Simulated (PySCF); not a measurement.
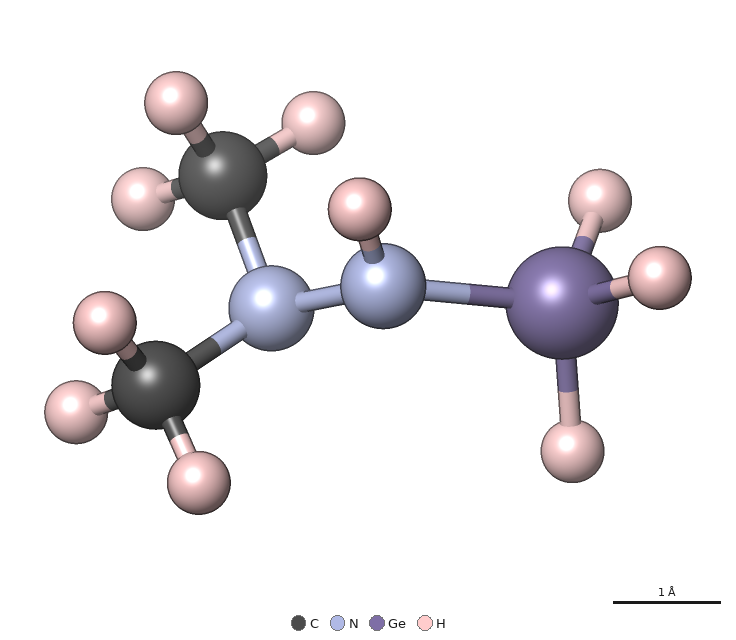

Rendered structure (ball-and-stick style).

The computed structure is the end point of a GFN2-xTB optimisation. No frequency run is at hand to confirm it as a minimum.

Question: Count the atoms of each element.

Answer: C₂H₁₀GeN₂, 15 atoms: 2 carbon, 10 hydrogen, 1 germanium and 2 nitrogen.

Question: Count the bonded pairs by element.

Answer: 6 C–H, 3 Ge–H, 2 C–N, 1 N–N, 1 Ge–N, 1 N–H.

Question: Give the symmetry (Schoenflies symbol).

Answer: C1.

Question: Give a SMILES string for it.

Answer: CN(C)[NH][GeH3]

The parts below concern this one geometry. Atoms keep their numbers from picture to picture.

Geometry

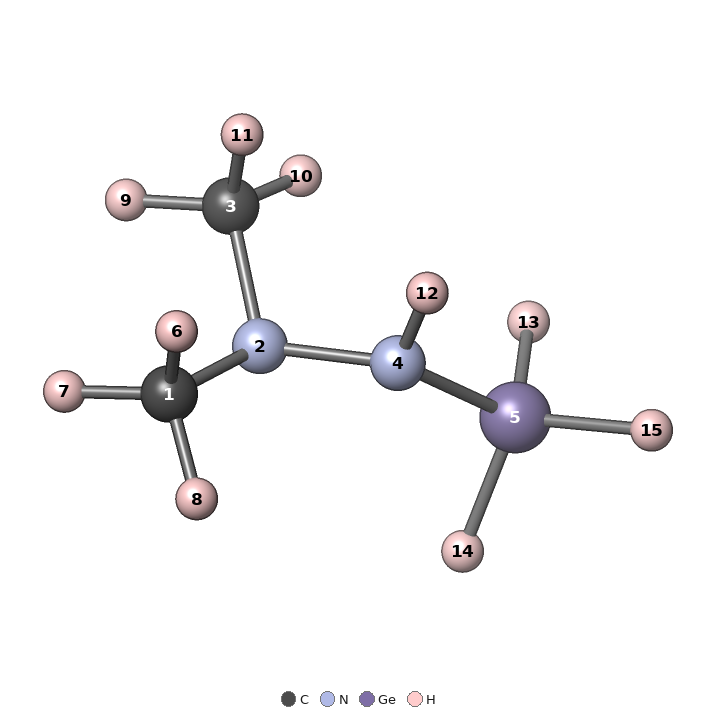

No frequency run is at hand to confirm it as a minimum.

Question: Describe the coordination of atom 3.

Answer: C3 has 4 neighbours (N2 at 1.45, H9 at 1.09, H10 at 1.09, H11 at 1.10 Å); the arrangement is tetrahedral.

Question: What is the geometry at Ge5?

Answer: Ge5 has 4 neighbours (N4 at 1.81, H13 at 1.51, H14 at 1.49, H15 at 1.49 Å); the arrangement is tetrahedral.

Question: What is the geometry at C1?

Answer: C1 has 4 neighbours (N2 at 1.45, H6 at 1.10, H7 at 1.09, H8 at 1.09 Å); the arrangement is tetrahedral.

Question: What is the geometry at N2?

Answer: N2 has 3 neighbours (C1 at 1.45, C3 at 1.45, N4 at 1.42 Å); the arrangement is trigonal pyramidal.

Question: What is the dihedral angle C1–N2–N4–Ge5?

Answer: 141° in size, that is anticlinal.

Spin–spin coupling

No frequency run is at hand to confirm it as a minimum. Properties computed with B3LYP/pcJ-1 (pcSseg-1 on Ge) indirect spin-spin coupling, non-relativistic, gas phase (PySCF 2.14.0). Isotopes: 13C, 1H, 15N.

Give the spin–spin coupling constants of these pairs, with the number of bonds between them: C1/N2, N2/C3, N2/H9, N2/H15.

```tsv
pair	bonds apart	J (Hz)
C1, N2	1	−4.3
N2, C3	1	−2.4
N2, H9	2	−3.9
N2, H15	3	−8.0
```

Electronic properties

No frequency run is at hand to confirm it as a minimum. Method: B3LYP/pcJ-1 (pcSseg-1 on Ge), gas phase (PySCF 2.14.0).

Computed properties:

- dipole moment: 1.36 D
- HOMO energy (Kohn–Sham orbital): −6.31 eV
- LUMO energy (Kohn–Sham orbital): 0.67 eV
- HOMO–LUMO gap: 6.98 eV

Quadrupole coupling

No frequency run is at hand to confirm it as a minimum. Electric field gradients from the ground-state density, B3LYP/pcJ-1 (pcSseg-1 on Ge) (PySCF 2.14.0), non-relativistic apart from any core potentials.

Give the largest field-gradient component, the quadrupole coupling constant and the asymmetry for 14N at N2 (Q = 20.44 mb), 14N at N4 (Q = 20.44 mb), 73Ge at Ge5 (Q = −196 mb), 2H at H6 (Q = 2.86 mb), 2H at H7 (Q = 2.86 mb), 2H at H8 (Q = 2.86 mb), 2H at H9 (Q = 2.86 mb).

```csv
atom,V_zz (a.u.),e²qQ/h (MHz),η
N2,−1.453,−6.98,0.38
N4,−1.360,−6.53,0.51
Ge5,0.833,−38.3,0.26
H6,0.278,0.187,0.08
H7,0.299,0.201,0.07
H8,0.298,0.200,0.05
H9,0.299,0.201,0.06
```

The geometry is semi-empirical. Around Ge such bond lengths and angles can be off by a tenth of an ångström or more and by several degrees, and values that hang on the shape move with them.

Timing: the PySCF run behind this (15 atoms in its input) took 2.4 min of wall time on one thread (processor not recorded).
